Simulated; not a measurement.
Geometry relaxation, with input and output: GaClF

- system: GaClF, multiplicity 2
- method: wB97X-V/def2-SVP, UKS

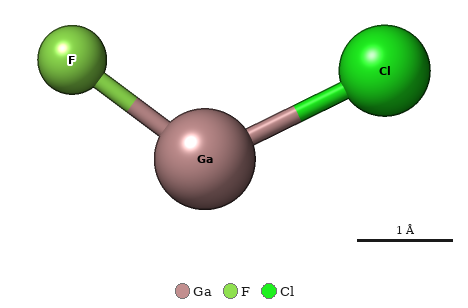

Figure 1. The starting structure (ball-and-stick view, seen on its broad side). Sticks mark near contacts.

## The input
```yaml
crystal:
  periodic: [false, false, false]
  atoms:
    - symbol: Ga
      position_ang: [0.233000, -0.711000, 0.012900]
    - symbol: F
      position_ang: [1.569300, -1.221300, 1.009300]
    - symbol: Cl
      position_ang: [-0.740100, -2.208600, -1.123700]
basis:
  gaussian:
    orbitals: def2-SVP
magnetization:
  spin_polarized: true
  initial_magnetization: 1
hamiltonian:
  xc: {name: wB97X-V}
relax: {}
```

Hardware: 1 thread of Arm Neoverse V2, 24 GiB of memory available, shared host.

Launch command:
```bash
dft run run.yaml --threads 1 --pin off --max-ram 3480MiB --events-out events.jsonl --progress --plain --runs-dir runs
```

## The program's output
```
The last accepted step is kept in runs//last_step.txt (removed where the run ends without a failure and the disk answers)
Functional definition: wB97X-V
  name "wB97X-V"
  parameter omega = 0.3/bohr
  parameter cx = 0.167
  parameter cx1 = 0.603
  parameter cx2 = 1.194
  parameter css0 = 0.556
  parameter css1 = -0.257
  parameter cos0 = 1.219
  parameter cos1 = -1.850
  parameter b = 6.0
  parameter c = 0.01
  exchange = spin_sum(e_x_unif_sr(omega)*poly(b97_u_x, 1 - cx, cx1, cx2)) + cx*exact_x_sr(omega) + exact_x_lr(omega)
  correlation = spin_sum(e_c_pw_same_spin*poly(b97_u_same, css0, css1))
      + integral(e_c_pw_opposite_spin*poly(b97_u_opposite, cos0, cos1)) + vv10(b, c)
645 factors; integrals over basis functions are off by at most 3.3e-4 eV
168 factors; integrals over basis functions are off by at most 2.9e-6 eV
mean field evaluation 1: about -67595.6796 eV, gradient 2.7e1 eV
mean field evaluation 2: about -67594.3427 eV, gradient 3.8e1 eV
mean field evaluation 4: about -67598.5926 eV, gradient 1.2e0 eV
mean field evaluation 8: about -67598.6131 eV, gradient 6.5e-2 eV
mean field evaluation 16: about -67598.6132 eV, gradient 6.1e-5 eV
mean field -67598.61321097 eV, -2484.2032155176 hartree, gradient 6.1e-5 eV, S^2 0.753063; 0 other end points of the search recorded, 0 dependent functions left out
the calculation of the forces begins
reference -67598.61321027 eV, -2484.2032154918 hartree; 29, 28 occupied and 35, 36 virtual orbitals, 645 factors
relax step   1: F+E_penalty+E_count = -67598.61321097 eV  Δ(F+E_penalty+E_count) = +0.000e0 eV  max|allowed force component| = 6.083e-1 eV/Å  Δτ_max = 0.0000 Å  (32 SCF iters, accepted)
these checks for a lower state are left out or cut short: starts, cluster_reference, orbital_swaps, neighbouring_geometries, increment
645 factors; integrals over basis functions are off by at most 3.2e-4 eV
168 factors; integrals over basis functions are off by at most 2.9e-6 eV
mean field -67598.62984195 eV, -2484.2038266946 hartree, gradient 8.7e-5 eV, S^2 0.753378; 0 other end points of the search recorded, 0 dependent functions left out
the calculation of the forces begins
reference -67598.62984121 eV, -2484.2038266675 hartree; 29, 28 occupied and 35, 36 virtual orbitals, 645 factors
relax step   2: F+E_penalty+E_count = -67598.62984195 eV  Δ(F+E_penalty+E_count) = -1.663e-2 eV  max|allowed force component| = 1.265e-1 eV/Å  Δτ_max = 0.0247 Å  (34 SCF iters, accepted)
these checks for a lower state are left out or cut short: starts, cluster_reference, orbital_swaps, neighbouring_geometries, increment
645 factors; integrals over basis functions are off by at most 3.3e-4 eV
168 factors; integrals over basis functions are off by at most 2.9e-6 eV
mean field -67598.63076406 eV, -2484.2038605815 hartree, gradient 8.4e-5 eV, S^2 0.753469; 0 other end points of the search recorded, 0 dependent functions left out
the calculation of the forces begins
reference -67598.63076331 eV, -2484.2038605540 hartree; 29, 28 occupied and 35, 36 virtual orbitals, 645 factors
relax step   3: F+E_penalty+E_count = -67598.63076406 eV  Δ(F+E_penalty+E_count) = -9.221e-4 eV  max|allowed force component| = 2.163e-2 eV/Å  Δτ_max = 0.0073 Å  (34 SCF iters, accepted)
these checks for a lower state are left out or cut short: starts, cluster_reference, orbital_swaps, neighbouring_geometries, increment
645 factors; integrals over basis functions are off by at most 3.3e-4 eV
168 factors; integrals over basis functions are off by at most 2.9e-6 eV
mean field evaluation 32: about -67598.6266 eV, gradient 1.5e-1 eV
mean field -67598.63076114 eV, -2484.2038604743 hartree, gradient 2.2e-5 eV, S^2 0.753476; 0 other end points of the search recorded, 0 dependent functions left out
the calculation of the forces begins
reference -67598.63076039 eV, -2484.2038604467 hartree; 29, 28 occupied and 35, 36 virtual orbitals, 645 factors
relax step   4: F+E_penalty+E_count = -67598.63076114 eV  Δ(F+E_penalty+E_count) = +2.917e-6 eV  max|allowed force component| = 1.092e-2 eV/Å  Δτ_max = 0.0027 Å  (30 SCF iters, rejected (line search))
these checks for a lower state are left out or cut short: starts, cluster_reference, orbital_swaps, neighbouring_geometries, increment
645 factors; integrals over basis functions are off by at most 3.3e-4 eV
168 factors; integrals over basis functions are off by at most 2.9e-6 eV
mean field -67598.63078059 eV, -2484.2038611891 hartree, gradient 2.7e-5 eV, S^2 0.753476; 0 other end points of the search recorded, 0 dependent functions left out
the calculation of the forces begins
reference -67598.63077984 eV, -2484.2038611616 hartree; 29, 28 occupied and 35, 36 virtual orbitals, 645 factors
relax step   5: F+E_penalty+E_count = -67598.63078059 eV  Δ(F+E_penalty+E_count) = -1.654e-5 eV  max|allowed force component| = 1.031e-3 eV/Å  Δτ_max = 0.0008 Å  (26 SCF iters, accepted)
645 factors; integrals over basis functions are off by at most 3.3e-4 eV
168 factors; integrals over basis functions are off by at most 2.9e-6 eV
mean field evaluation 64: about -67598.6308 eV, gradient 2.7e-5 eV
```

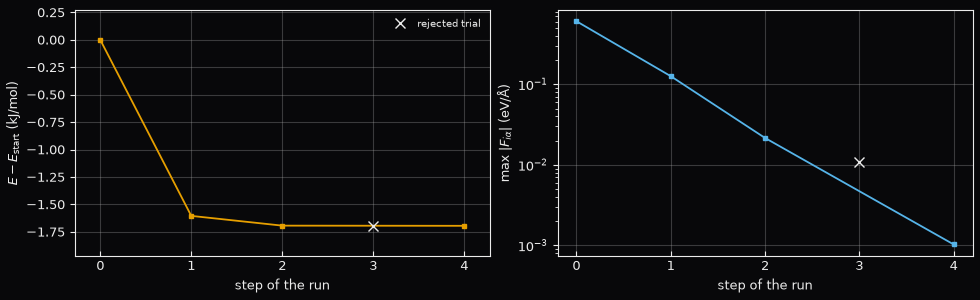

Figure 2. Progress of the relaxation, step by step (the first geometry is step 0 here and step 1 in the log).

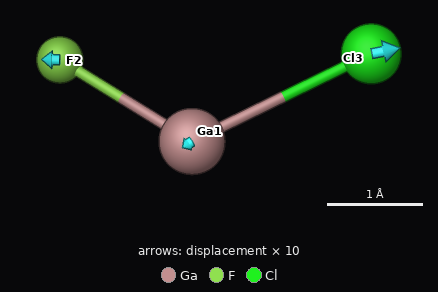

Figure 3. The starting structure with the displacements as teal arrows, magnified 10 times (ball-and-stick view, seen at a tilt). The two geometries are laid on each other by the best rigid fit. The atom that moves furthest after the best rigid fit is Cl3 (0.032 Å). Largest moves by element: Cl 0.032 Å, F 0.021 Å, Ga 0.013 Å. Among the contacts that change: Ga1–Cl3 2.117 → 2.161 Å, Ga1–F2 1.743 → 1.756 Å. The energy falls by 1.70 kJ/mol in 4 geometry steps. Largest force component: 0.61 eV/Å at the start, 0.001 eV/Å at the end. The line search rejected the trial step at point 3 (counted from 0) and went back. (Atoms are counted from 1 in the order of the input.)

```
mean field -67598.63078059 eV, -2484.2038611891 hartree, gradient 2.7e-5 eV, S^2 0.753476; 1 other end points of the search recorded, 0 dependent functions left out
the calculation of the forces begins
reference -67598.63077984 eV, -2484.2038611616 hartree; 29, 28 occupied and 35, 36 virtual orbitals, 645 factors
Total energy: -67598.63077984 eV, -2484.2038611616 hartree
Atom 0 at     0.237971    -0.700555     0.019321 Å, force    -0.001031    -0.000348    -0.000932 eV/Å
Atom 1 at     1.584026    -1.216053     1.022670 Å, force     0.000772    -0.000191     0.000599 eV/Å
Atom 2 at    -0.759797    -2.224293    -1.143491 Å, force     0.000259     0.000538     0.000333 eV/Å
Dipole moment:    -0.164772     0.401361    -0.048442 e Å
```

## Trajectory as extended XYZ (Å, eV, eV/Å), 5 frames, from step=1 to step=5
```
3
Properties=species:S:1:pos:R:3:forces:R:3 step=1 energy=-67598.61321
Ga    0.2330   -0.7110    0.0129    0.0320   0.6083   0.1603
F     1.5693   -1.2213    1.0093    0.2970  -0.1085   0.2225
Cl   -0.7401   -2.2086   -1.1237   -0.3291  -0.4997  -0.3829
3
Properties=species:S:1:pos:R:3:forces:R:3 step=2 energy=-67598.62984
Ga    0.2379   -0.7018    0.0190   -0.0661   0.1265  -0.0270
F     1.5793   -1.2177    1.0184    0.1233  -0.0438   0.0927
Cl   -0.7549   -2.2214   -1.1388   -0.0573  -0.0827  -0.0657
3
Properties=species:S:1:pos:R:3:forces:R:3 step=3 energy=-67598.63076
Ga    0.2384   -0.7012    0.0195   -0.0201   0.0135  -0.0137
F     1.5837   -1.2157    1.0225    0.0216  -0.0095   0.0158
Cl   -0.7599   -2.2240   -1.1435   -0.0015  -0.0040  -0.0021
3
Properties=species:S:1:pos:R:3:forces:R:3 step=4 energy=-67598.63076 accepted=F
Ga    0.2374   -0.6986    0.0193    0.0029  -0.0109   0.0000
F     1.5831   -1.2177    1.0215   -0.0008   0.0062   0.0007
Cl   -0.7583   -2.2246   -1.1424   -0.0021   0.0047  -0.0007
3
Properties=species:S:1:pos:R:3:forces:R:3 step=5 energy=-67598.63078
Ga    0.2380   -0.7006    0.0193   -0.0010  -0.0003  -0.0009
F     1.5840   -1.2161    1.0227    0.0008  -0.0002   0.0006
Cl   -0.7598   -2.2243   -1.1435    0.0003   0.0005   0.0003
```

## Results in brief

- outcome: converged
- total energy: −2484.203861 hartree
- basis functions: 64
- largest force: 0.001 eV/Å
- ⟨S²⟩: 0.753
- SCF solution under orbital rotations: stable
- dipole moment: 2.10 D
- wall time: 45 s
- peak memory: 0.25 GiB
